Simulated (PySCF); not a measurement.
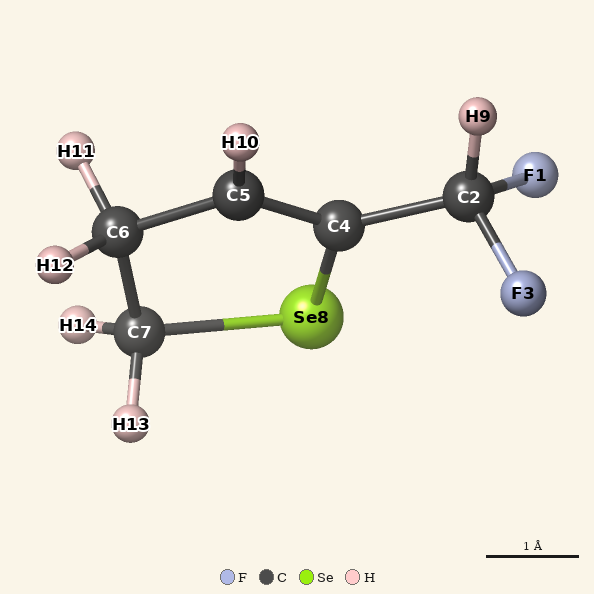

Geometry: an end point of a reaction path computed with GFN2-xTB.

### Describe the coordination of atom 5.

C5 has 3 neighbours (C4 at 1.33, C6 at 1.50, H10 at 1.08 Å); the arrangement is trigonal planar.

### How are the neighbours of atom 7 arranged?

C7 has 4 neighbours (C6 at 1.53, Se8 at 1.98, H13 at 1.09, H14 at 1.09 Å); the arrangement is tetrahedral.

### Describe the coordination of atom 2.

C2 has 4 neighbours (F1 at 1.36, F3 at 1.36, C4 at 1.49, H9 at 1.10 Å); the arrangement is tetrahedral.

### Describe the coordination of atom 4.

C4 has 3 neighbours (C2 at 1.49, C5 at 1.33, Se8 at 1.90 Å); the arrangement is trigonal planar.

### What is the dihedral angle C6–C7–Se8–C4?

19° in size, that is syn (eclipsed).

Timing: the PBE0/pcSseg-1 NMR shielding run behind this (14 atoms in its input) needed 26 s of wall time on one thread of Intel Xeon at 2.6 GHz, with a peak memory of 0.92 GiB. The host was shared with other jobs.
